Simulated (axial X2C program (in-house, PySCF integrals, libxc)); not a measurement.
# SgSi⁺: relativistic diatomic calculation

System: SgSi⁺, single determinant with Ω = 3/2.
Method: BHandHLYP, two-component X2C with atomic mean-field Coulomb and Gaunt terms, Sg dyall-cv3z, Si dyall-v3z (cores contracted) (axial X2C program (in-house, PySCF integrals, libxc)).

Results in brief:

- outcome: converged
- bond length rₑ: 2.385 Å
- ωₑ: 336.1 cm⁻¹
- energy at the minimum: −40955.03003 hartree
- depth below the fragments: 2.50 eV
- hardware: 1 CPU thread, shared host
- wall time: 18 s

Notes:

To bear in mind: 5 of the 10 points asked for were kept.

Input:
```
{"zs": [106, 14], "q": 1, "bas": ["dyall-cv3z", "dyall-v3z"], "levels": ["PBE0", "HF", "BHandHLYP"], "cc": true, "r0": 2.59, "thr": -1.0, "nmax": 90, "npts": 10, "nst": 2, "ntry": 6}
```

The line is the task of a batch: nuclear charges, charge, bases, the levels to run, a first guess of the distance and further settings. This report covers BHandHLYP with spin-orbit coupling. The log is that of the reference distance 2.369 Å.

Launched within a batch (the task file carries these settings):
```bash
python <driver script> task.json out
```

Log:
```
two-component X2C + atomic mean field  BHandHLYP
basis functions 268  fitting functions 1240  grid points 5083
iter        total energy     max residual
   1     -40955.023818508     7.66e-01
   2     -40955.029281894     5.40e-03
   3     -40955.029469445     2.61e-03
   4     -40955.029624883     2.06e-03
   5     -40955.029735744     1.07e-03
   6     -40955.029802921     7.41e-04
   7     -40955.029899210     4.81e-04
   8     -40955.029962435     2.31e-04
   9     -40955.029969543     1.80e-04
  10     -40955.029973109     1.09e-04
  11     -40955.029975938     9.39e-05
  12     -40955.029979562     6.87e-05
  13     -40955.029981549     3.17e-05
  14     -40955.029981869     1.38e-05
  15     -40955.029981919     8.06e-06
  16     -40955.029981931     4.45e-06
  17     -40955.029981934     1.85e-06
  18     -40955.029981934     1.16e-06
converged
one-electron -55838.00000729  Coulomb 15264.71109686  exact exchange -325.29260279  xc functional -336.93027122  nuclear repulsion 331.48965007  atomic mean-field constant -51.00784755
```

The points of the curve:

```csv
R (Å),E (hartree),"dipole (D; origin at the first atom, positive when the second is positive)",highest filled (eV),lowest empty (eV)
2.298,−40955.028301,2.40,−12.25,−8.44
2.369,−40955.029982,2.61,−12.08,−8.35
2.452,−40955.029261,2.86,−11.93,−8.26
2.535,−40955.026717,3.14,−11.82,−8.16
2.641,−40955.021952,3.53,−11.73,−8.05
```

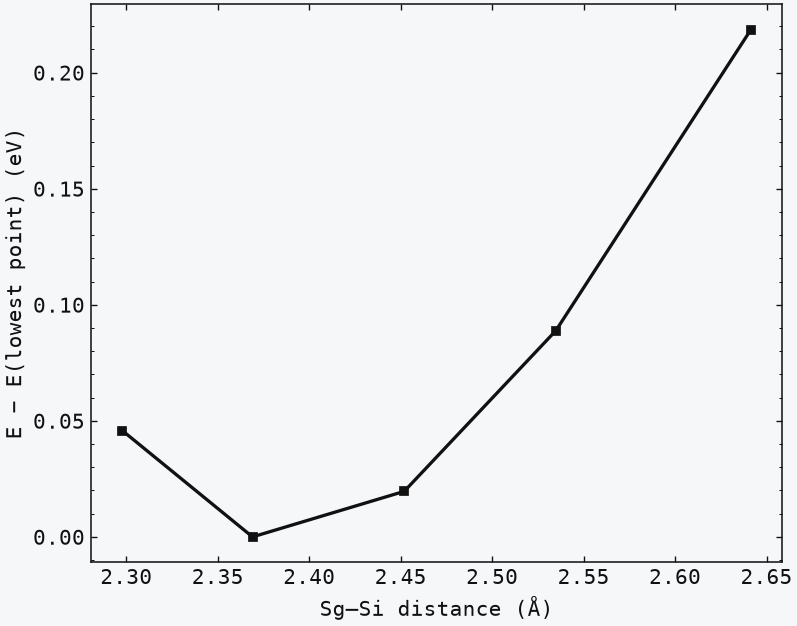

Fig. 1: Energy at 5 bond lengths, for one set of occupations held fixed; the line joins the points. A polynomial of degree 3 through 5 points gives rₑ = 2.385 Å, ωₑ = 336.1 cm⁻¹ and Bₑ = 0.1169 cm⁻¹. The minimum lies 2.50 eV below Sg⁺ + Si, each computed as one determinant at the same level.

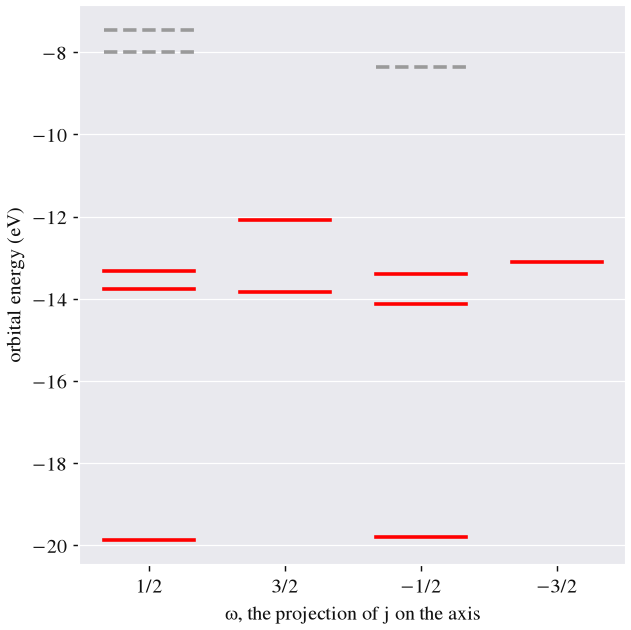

Fig. 2: Orbital energies near the frontier at 2.37 Å, filled (solid) and empty (dashed). The highest filled spinor (3/2; 45 % Sg d, 44 % Si p) lies at −12.08 eV, the lowest empty one (−1/2; 44 % Sg d, 42 % Si p) at −8.35 eV.
